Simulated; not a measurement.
# SiH3SBrO: geometry optimisation

The task: find the minimum of SiH3SBrO nearest to the start.

Computed with an electronic-structure code. Level: RKS B3LYP-D4/def2-TZVP.

### 1 Where the work starts

SMILES `O[SiH](S)Br`, 7 atoms, charge 0, spin multiplicity 1.

Atoms are counted from 1 here; the program's logs count them from 0.

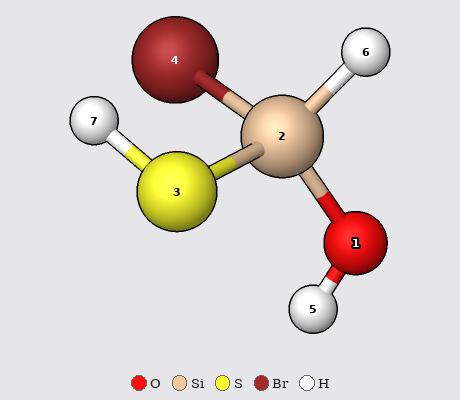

As it starts; colours as in the key; atoms are numbered from 1 in the order of the file.

As a file:

| atom | x (Å) | y (Å) | z (Å) |
| --- | --- | --- | --- |
| O1 | 0.0203 | 1.6836 | -0.3582 |
| Si2 | 0.2054 | 0.1918 | 0.3589 |
| S3 | 0.7561 | -1.2478 | -1.1516 |
| Br4 | -1.6686 | -0.5355 | 1.3752 |
| H5 | -0.5512 | 1.6997 | -1.1484 |
| H6 | 1.2210 | 0.4052 | 1.4284 |
| H7 | 0.0783 | -2.2650 | -0.5497 |

### 2 Relaxation

The input, input.yaml:

```yaml
crystal:
  periodic: [false, false, false]
  atoms:
    - { symbol: O, position_ang: [0.020333, 1.683571, -0.358226] }
    - { symbol: Si, position_ang: [0.205384, 0.191821, 0.35885] }
    - { symbol: S, position_ang: [0.756112, -1.247768, -1.151626] }
    - { symbol: Br, position_ang: [-1.668564, -0.535507, 1.375166] }
    - { symbol: H, position_ang: [-0.551243, 1.699694, -1.148423] }
    - { symbol: H, position_ang: [1.220959, 0.405176, 1.428408] }
    - { symbol: H, position_ang: [0.078319, -2.264987, -0.549749] }
basis:
  gaussian: { orbitals: def2-TZVP }
hamiltonian:
  xc: { name: B3LYP }
  dispersion: d4
output:
  forces: true
relax:
  f_tol: 0.003
  max_steps: 120
```

Run with:

```console
$ dft run input.yaml --threads 1 --pin off --max-ram 2560MiB --backend cpu --events-out ev --progress --plain --runs-dir out
```

What it wrote:

```text
Warning: RAYON_NUM_THREADS=1 ignored (pool sized by the plan → 1); use --threads N
The last accepted step is kept in <dir> (removed where the run ends without a failure and the disk answers)
Engine: dft, aarch64-unknown-linux-gnu
Functional definition: B3LYP
  parameter a0 = 0.2
  parameter ax = 0.72
  parameter ac = 0.81
  exchange = (1 - a0 - ax)*slater_x + ax*b88_x + a0*exact_x
  correlation = (1 - ac)*vwn_rpa_c + ac*lyp_c
1228 factors; their error is unknown
mean field evaluation 1: about -90856.5349 eV, gradient 5.7e1 eV
mean field evaluation 2: about -90840.9469 eV, gradient 1.1e2 eV
mean field evaluation 4: about -90861.6899 eV, gradient 4.1e0 eV
mean field evaluation 8: about -90862.1144 eV, gradient 3.7e-1 eV
mean field evaluation 16: about -90862.1145 eV, gradient 6.7e-5 eV
mean field -90862.11454258 eV, -3339.1211208864 hartree, gradient 6.7e-5 eV, S^2 0.000000; 0 other end points of the search recorded, 0 dependent functions left out
the calculation of the forces begins
reference -90862.11479203 eV, -3339.1211300538 hartree; 38, 38 occupied and 133, 133 virtual orbitals, 1228 factors
relax step   1: F+E_penalty+E_count = -90862.44690381 eV  Δ(F+E_penalty+E_count) = +0.000e0 eV  max|allowed force component| = 8.714e-1 eV/Å  Δτ_max = 0.0000 Å  (28 SCF iters, accepted)
these checks for a lower state are left out or cut short: starts, cluster_reference, orbital_swaps, neighbouring_geometries, increment
1228 factors; their error is unknown
mean field -90862.13988992 eV, -3339.1220523841 hartree, gradient 1.6e-5 eV, S^2 0.000000; 0 other end points of the search recorded, 0 dependent functions left out
the calculation of the forces begins
reference -90862.14013814 eV, -3339.1220615060 hartree; 38, 38 occupied and 133, 133 virtual orbitals, 1228 factors
relax step   2: F+E_penalty+E_count = -90862.47373550 eV  Δ(F+E_penalty+E_count) = -2.683e-2 eV  max|allowed force component| = 5.511e-1 eV/Å  Δτ_max = 0.0284 Å  (31 SCF iters, accepted)
these checks for a lower state are left out or cut short: starts, cluster_reference, orbital_swaps, neighbouring_geometries, increment
1228 factors; their error is unknown
mean field -90862.14599380 eV, -3339.1222766974 hartree, gradient 1.7e-5 eV, S^2 0.000000; 0 other end points of the search recorded, 0 dependent functions left out
the calculation of the forces begins
reference -90862.14624134 eV, -3339.1222857946 hartree; 38, 38 occupied and 133, 133 virtual orbitals, 1228 factors
relax step   3: F+E_penalty+E_count = -90862.48047474 eV  Δ(F+E_penalty+E_count) = -6.739e-3 eV  max|allowed force component| = 1.244e-1 eV/Å  Δτ_max = 0.0318 Å  (33 SCF iters, accepted)
these checks for a lower state are left out or cut short: starts, cluster_reference, orbital_swaps, neighbouring_geometries, increment
1228 factors; their error is unknown
mean field evaluation 32: about -90861.7571 eV, gradient 6.5e-3 eV
mean field -90862.14773566 eV, -3339.1223407096 hartree, gradient 1.3e-5 eV, S^2 0.000000; 0 other end points of the search recorded, 0 dependent functions left out
the calculation of the forces begins
reference -90862.14798294 eV, -3339.1223497972 hartree; 38, 38 occupied and 133, 133 virtual orbitals, 1228 factors
relax step   4: F+E_penalty+E_count = -90862.48210799 eV  Δ(F+E_penalty+E_count) = -1.633e-3 eV  max|allowed force component| = 8.218e-2 eV/Å  Δτ_max = 0.0350 Å  (31 SCF iters, accepted)
these checks for a lower state are left out or cut short: starts, cluster_reference, orbital_swaps, neighbouring_geometries, increment
1228 factors; their error is unknown
mean field -90862.14789740 eV, -3339.1223466536 hartree, gradient 1.7e-5 eV, S^2 0.000000; 0 other end points of the search recorded, 0 dependent functions left out
the calculation of the forces begins
reference -90862.14814443 eV, -3339.1223557319 hartree; 38, 38 occupied and 133, 133 virtual orbitals, 1228 factors
relax step   5: F+E_penalty+E_count = -90862.48232999 eV  Δ(F+E_penalty+E_count) = -2.220e-4 eV  max|allowed force component| = 2.419e-1 eV/Å  Δτ_max = 0.0338 Å  (32 SCF iters, accepted)
these checks for a lower state are left out or cut short: starts, cluster_reference, orbital_swaps, neighbouring_geometries, increment
1228 factors; their error is unknown
mean field -90862.14979902 eV, -3339.1224165369 hartree, gradient 1.4e-5 eV, S^2 0.000000; 0 other end points of the search recorded, 0 dependent functions left out
the calculation of the forces begins
reference -90862.15004622 eV, -3339.1224256214 hartree; 38, 38 occupied and 133, 133 virtual orbitals, 1228 factors
relax step   6: F+E_penalty+E_count = -90862.48406144 eV  Δ(F+E_penalty+E_count) = -1.731e-3 eV  max|allowed force component| = 7.219e-2 eV/Å  Δτ_max = 0.0112 Å  (33 SCF iters, accepted)
these checks for a lower state are left out or cut short: starts, cluster_reference, orbital_swaps, neighbouring_geometries, increment
1228 factors; their error is unknown
mean field -90862.15060089 eV, -3339.1224460048 hartree, gradient 1.6e-5 eV, S^2 0.000000; 0 other end points of the search recorded, 0 dependent functions left out
the calculation of the forces begins
reference -90862.15084790 eV, -3339.1224550823 hartree; 38, 38 occupied and 133, 133 virtual orbitals, 1228 factors
relax step   7: F+E_penalty+E_count = -90862.48460926 eV  Δ(F+E_penalty+E_count) = -5.478e-4 eV  max|allowed force component| = 2.596e-2 eV/Å  Δτ_max = 0.0325 Å  (33 SCF iters, accepted)
these checks for a lower state are left out or cut short: starts, cluster_reference, orbital_swaps, neighbouring_geometries, increment
1228 factors; their error is unknown
mean field evaluation 64: about -90862.1506 eV, gradient 1.4e-5 eV
mean field -90862.15064877 eV, -3339.1224477647 hartree, gradient 1.4e-5 eV, S^2 0.000000; 0 other end points of the search recorded, 0 dependent functions left out
the calculation of the forces begins
reference -90862.15089567 eV, -3339.1224568379 hartree; 38, 38 occupied and 133, 133 virtual orbitals, 1228 factors
relax step   8: F+E_penalty+E_count = -90862.48467409 eV  Δ(F+E_penalty+E_count) = -6.484e-5 eV  max|allowed force component| = 1.152e-2 eV/Å  Δτ_max = 0.0102 Å  (33 SCF iters, accepted)
these checks for a lower state are left out or cut short: starts, cluster_reference, orbital_swaps, neighbouring_geometries, increment
1228 factors; their error is unknown
mean field -90862.15066312 eV, -3339.1224482918 hartree, gradient 1.4e-5 eV, S^2 0.000000; 0 other end points of the search recorded, 0 dependent functions left out
the calculation of the forces begins
reference -90862.15090995 eV, -3339.1224573628 hartree; 38, 38 occupied and 133, 133 virtual orbitals, 1228 factors
relax step   9: F+E_penalty+E_count = -90862.48468427 eV  Δ(F+E_penalty+E_count) = -1.018e-5 eV  max|allowed force component| = 1.399e-2 eV/Å  Δτ_max = 0.0062 Å  (32 SCF iters, accepted)
these checks for a lower state are left out or cut short: starts, cluster_reference, orbital_swaps, neighbouring_geometries, increment
1228 factors; their error is unknown
mean field -90862.15069012 eV, -3339.1224492841 hartree, gradient 1.4e-5 eV, S^2 0.000000; 0 other end points of the search recorded, 0 dependent functions left out
the calculation of the forces begins
reference -90862.15093690 eV, -3339.1224583530 hartree; 38, 38 occupied and 133, 133 virtual orbitals, 1228 factors
relax step  10: F+E_penalty+E_count = -90862.48469348 eV  Δ(F+E_penalty+E_count) = -9.212e-6 eV  max|allowed force component| = 7.412e-3 eV/Å  Δτ_max = 0.0040 Å  (34 SCF iters, accepted)
these checks for a lower state are left out or cut short: starts, cluster_reference, orbital_swaps, neighbouring_geometries, increment
1228 factors; their error is unknown
mean field -90862.15067968 eV, -3339.1224489006 hartree, gradient 1.4e-5 eV, S^2 0.000000; 0 other end points of the search recorded, 0 dependent functions left out
the calculation of the forces begins
reference -90862.15092647 eV, -3339.1224579697 hartree; 38, 38 occupied and 133, 133 virtual orbitals, 1228 factors
relax step  11: F+E_penalty+E_count = -90862.48470008 eV  Δ(F+E_penalty+E_count) = -6.596e-6 eV  max|allowed force component| = 3.758e-3 eV/Å  Δτ_max = 0.0014 Å  (34 SCF iters, accepted)
these checks for a lower state are left out or cut short: starts, cluster_reference, orbital_swaps, neighbouring_geometries, increment
1228 factors; their error is unknown
mean field -90862.15066753 eV, -3339.1224484540 hartree, gradient 1.4e-5 eV, S^2 0.000000; 0 other end points of the search recorded, 0 dependent functions left out
the calculation of the forces begins
reference -90862.15091431 eV, -3339.1224575229 hartree; 38, 38 occupied and 133, 133 virtual orbitals, 1228 factors
relax step  12: F+E_penalty+E_count = -90862.48470056 eV  Δ(F+E_penalty+E_count) = -4.790e-7 eV  max|allowed force component| = 6.051e-4 eV/Å  Δτ_max = 0.0003 Å  (33 SCF iters, accepted)
1228 factors; their error is unknown
mean field evaluation 96: about -90862.1506 eV, gradient 3.6e-1 eV
mean field -90862.15066753 eV, -3339.1224484540 hartree, gradient 1.4e-5 eV, S^2 0.000000; 1 other end points of the search recorded, 0 dependent functions left out
the calculation of the forces begins
reference -90862.15091431 eV, -3339.1224575229 hartree; 38, 38 occupied and 133, 133 virtual orbitals, 1228 factors
Total energy: -90862.48494733 eV, -3339.1347330101 hartree
Atom 0 at     0.041827     1.649795    -0.365986 Å, force    -0.000215     0.000063    -0.000356 eV/Å
Atom 1 at     0.186828     0.184664     0.339348 Å, force     0.000368    -0.000463     0.000605 eV/Å
Atom 2 at     0.695949    -1.242169    -1.170195 Å, force     0.000110     0.000076    -0.000374 eV/Å
Atom 3 at    -1.702878    -0.461710     1.352644 Å, force    -0.000249     0.000054     0.000076 eV/Å
Atom 4 at    -0.579168     1.757955    -1.092519 Å, force    -0.000073     0.000228    -0.000180 eV/Å
Atom 5 at     1.204395     0.341440     1.384432 Å, force     0.000114    -0.000026     0.000143 eV/Å
Atom 6 at     0.214347    -2.297975    -0.493324 Å, force    -0.000055     0.000068     0.000087 eV/Å
Dipole moment:    -0.051357    -0.048328    -0.158378 e Å
```

It took 2.5 min on 1 thread of Arm Neoverse V1, shared host; peak memory 0.43 GiB.

The steps of the relaxation:

| step | energy from step 1 (eV) | largest force component (eV/Å) |
| --- | --- | --- |
| 1 | 0.0000 | 0.8714 |
| 2 | -0.0268 | 0.5511 |
| 3 | -0.0336 | 0.1244 |
| 4 | -0.0352 | 0.0822 |
| 5 | -0.0354 | 0.2419 |
| 6 | -0.0372 | 0.0722 |
| 7 | -0.0377 | 0.0260 |
| 8 | -0.0378 | 0.0115 |
| 9 | -0.0378 | 0.0140 |
| 10 | -0.0378 | 0.0074 |
| 11 | -0.0378 | 0.0038 |
| 12 | -0.0378 | 0.0006 |

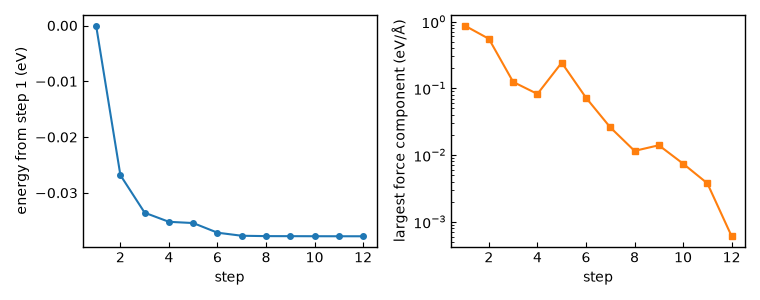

Energy and largest force along the relaxation.

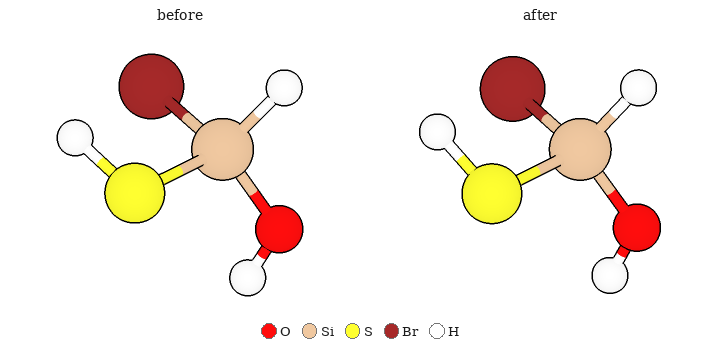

Before and after, at one scale.

Bonds that changed most:

| bond | before (Å) | after (Å) | change (Å) |
| --- | --- | --- | --- |
| O1–Si2 | 1.665 | 1.633 | -0.033 |
| Si2–H6 | 1.490 | 1.467 | -0.023 |
| Si2–S3 | 2.158 | 2.139 | -0.019 |
| S3–H7 | 1.362 | 1.343 | -0.019 |
| O1–H5 | 0.975 | 0.962 | -0.014 |
| Si2–Br4 | 2.252 | 2.240 | -0.013 |

### 3 Summary of results

```
             quantity      value
        energy gained  0.0378 eV
root mean square move    0.084 Å
        dipole moment     0.83 D
```

In words: Bond lengths: O1–Si2 1.633 Å, O1–H5 0.962 Å, Si2–S3 2.139 Å, Si2–Br4 2.240 Å, Si2–H6 1.467 Å, S3–H7 1.343 Å. Angles: Si2–O1–H5 119.0°, O1–Si2–S3 108.4°, O1–Si2–Br4 112.3°, O1–Si2–H6 105.9°, S3–Si2–Br4 109.1°, S3–Si2–H6 114.1°, Br4–Si2–H6 107.1°, Si2–S3–H7 94.8°. No frequencies were computed here.
